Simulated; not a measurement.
# How the lattice of Ti₂CO₂ takes up heat

A single layer of Ti₂CO₂ with a hexagonal cell, 4.4 Å from its lowest to its highest nuclei; a = 2.977 Å in the plane. The phonons behind the curve were computed with LDA by linear response on a 4 × 4 × 1 mesh of wavevectors (a plane-wave cutoff of 420 eV and 20 × 20 × 1 k-points).

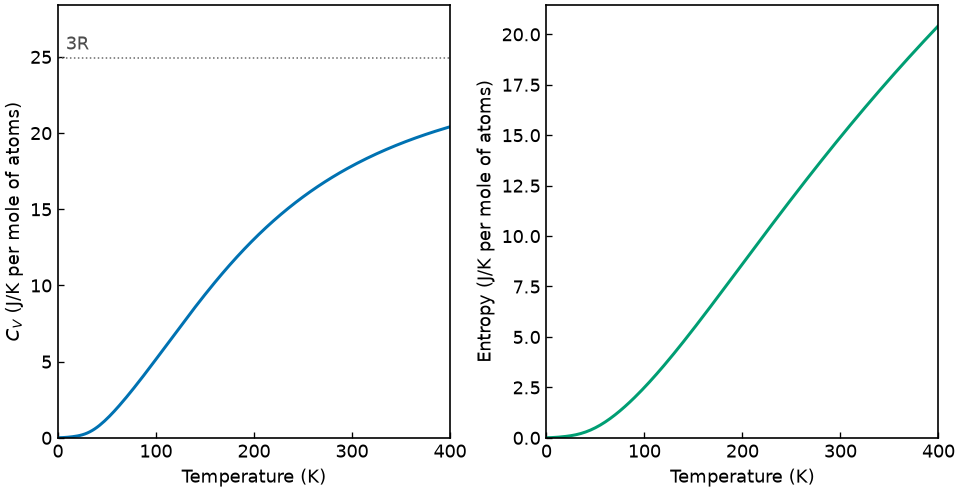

At 300 K the heat capacity is 17.8 J/K per mole of atoms, 71 % of the classical 3R = 24.9. Half of 3R is reached at 191 K. The highest phonon frequency is 782 cm⁻¹, which corresponds to 1125 K: far below that temperature the stiffest modes are hardly excited. The vibrational entropy at 300 K is 14.8 J/K per mole of atoms. The calculation is harmonic and at constant volume, so a measured heat capacity at constant pressure lies somewhat higher at high temperature.

The run (DFPT phonons, LDA, Ti2CO2, 5 atoms, k-mesh 20×20×1, cutoff 420 eV, q-mesh 4×4×1) took 30 min on 4 threads of Arm Neoverse V1, shared host.
